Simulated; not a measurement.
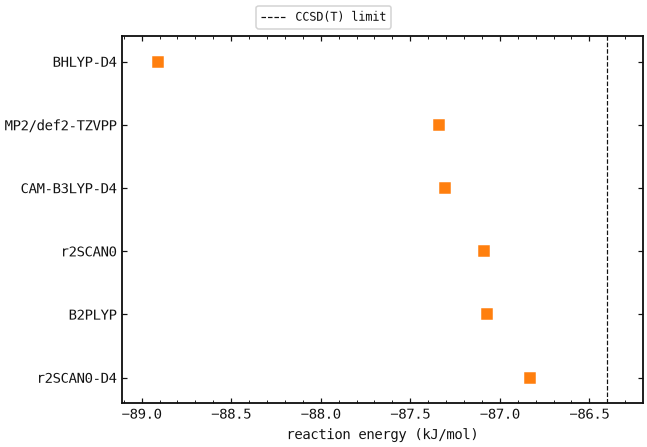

Electronic reaction energy of BSiNH₆S ([SiH3]NBS) + C₂H₈OSi (CO[SiH2]C) → CH₈OSi₂ (C[SiH2]O[SiH3]) + CH₆BNS (CNBS) (SMILES in brackets) at several levels (functionals in def2-TZVPP unless a basis is named), isolated molecules at PBE0-D4 triple-zeta geometries, minima by their frequencies, no zero-point or thermal terms. The line is frozen-core CCSD(T) at the basis limit (MP2 extrapolated from triple and quadruple zeta, plus CCSD(T) less MP2 in a smaller set). B2PLYP holds a correlation term that converges slowly with the basis, so part of the distance to the limit is basis error. No dispersion term is added to r2SCAN0 and B2PLYP. The distance of MP2/def2-TZVPP to the limit includes basis error.

### Which level comes closest to the line (CCSD(T) limit), and which misses most?

Closest r2SCAN0-D4 (−86.8 kJ/mol), against −86.4 kJ/mol; farthest BHLYP-D4 (−88.9 kJ/mol).

### Give the values.

```
         level  kJ/mol  less CCSD(T) limit
      BHLYP-D4   −88.9                −2.5
MP2/def2-TZVPP   −87.3                −0.9
  CAM-B3LYP-D4   −87.3                −0.9
       r2SCAN0   −87.1                −0.7
        B2PLYP   −87.1                −0.7
    r2SCAN0-D4   −86.8                −0.4
 CCSD(T) limit   −86.4                 0.0
```

Known limits of this run: one conformer of each flexible molecule.
